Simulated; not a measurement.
**What a change does: single-point calculation on SiHClO**

System: SiHClO.
Method of the first run: RKS revPBE-D4/def2-TZVPP.

The geometry comes from this level: PBE0-D4/def2-TZVP. Text and figures count atoms from 1; the logs count them from 0 in places.

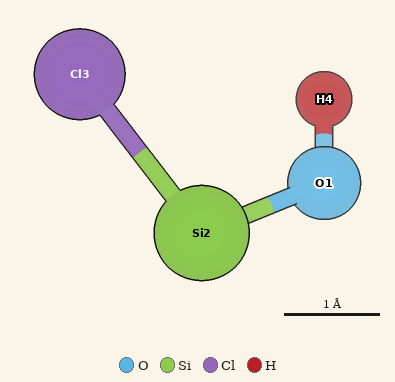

**Figure 1.** The structure as given in the input (ball-and-stick view, seen at an oblique angle; atoms are numbered from 1 in the order of the input). Bond lengths as drawn: Cl–Si 2.11 Å, H–O 0.96 Å and O–Si 1.64 Å.

### Input, the first run
```yaml
crystal:
  periodic: [false, false, false]
  atoms:
    - {symbol: O, position_ang: [-0.911755, 0.450160, -0.308684]}
    - {symbol: Si, position_ang: [-0.434209, -0.789716, 0.647025]}
    - {symbol: Cl, position_ang: [1.662272, -0.701008, 0.421355]}
    - {symbol: H, position_ang: [-0.260807, 0.980362, -0.779997]}
basis:
  gaussian: {orbitals: def2-TZVPP}
hamiltonian: {xc: {name: revPBE}, dispersion: d4}
output: {orbitals: {seedname: orbitals}}
```

Hardware: 2 CPU threads, shared host.

### Output (the first run)
```
Functional definition: revPBE
  parameter kappa = 1.245
  parameter beta = 0.06672455060314922
  exchange = pbe_x(kappa = kappa, mu = beta*pi^2/3)
  correlation = pbe_c(beta = beta)
792 factors; their error is unknown
mean field evaluation 1: about -22456.0309 eV, gradient 6.3e1 eV
mean field evaluation 2: about -22395.1984 eV, gradient 1.6e2 eV
mean field evaluation 4: about -22462.0519 eV, gradient 1.3e1 eV
mean field evaluation 8: about -22462.4136 eV, gradient 5.9e-2 eV
mean field evaluation 16: about -22462.3905 eV, gradient 2.3e-5 eV
mean field -22462.39053504 eV, -825.4776266075 hartree, gradient 2.3e-5 eV, S^2 0.000000; 0 other end points of the search recorded, 0 dependent functions left out
reference -22462.39057195 eV, -825.4776279641 hartree; 20, 20 occupied and 109, 109 virtual orbitals, 792 factors
Total energy: -22462.63334394 eV, -825.4865496701 hartree
```

For the second run the input was changed thus:
```diff
-hamiltonian: {xc: {name: revPBE}, dispersion: d4}
+hamiltonian: {xc: lda}
```

How does the second run compare with the first run?

The total energies belong to different models, so their difference says nothing on which is more stable or more accurate. The HOMO goes from −6.47 to −6.63 eV. The LUMO goes from −2.75 to −2.99 eV.

### Output (the second run)
```
Functional definition: SPW92
  exchange = slater_x
  correlation = pw_c
792 factors; their error is unknown
mean field evaluation 1: about -22374.0545 eV, gradient 6.4e1 eV
mean field evaluation 2: about -22311.1478 eV, gradient 1.7e2 eV
mean field evaluation 4: about -22380.1646 eV, gradient 1.4e1 eV
mean field evaluation 8: about -22380.5875 eV, gradient 6.9e-2 eV
mean field evaluation 16: about -22380.5645 eV, gradient 2.9e-5 eV
mean field -22380.56449126 eV, -822.4705749623 hartree, gradient 2.9e-5 eV, S^2 0.000000; 0 other end points of the search recorded, 0 dependent functions left out
reference -22380.56451906 eV, -822.4705759839 hartree; 20, 20 occupied and 109, 109 virtual orbitals, 792 factors
Total energy: -22380.56451906 eV, -822.4705759839 hartree
```

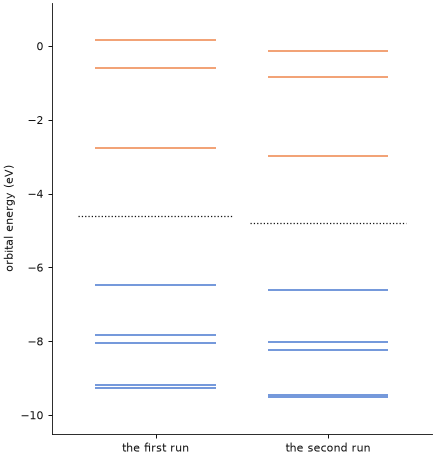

**Figure 2.** The five highest filled and three lowest empty orbital energies of the two runs; the dotted lines part filled from empty levels. The HOMO–LUMO gap is 3.71 eV in the first run and 3.63 eV in the second run.

### The two runs side by side

| quantity | the first run | the second run |
| --- | --- | --- |
| outcome | converged | converged |
| total energy (hartree) | −825.486550 | −822.470576 |
| HOMO (eV) | −6.47 | −6.63 |
| LUMO (eV) | −2.75 | −2.99 |
| basis functions | 129 | 129 |
| wall time (shared host) | 0.8 s | 0.55 s |
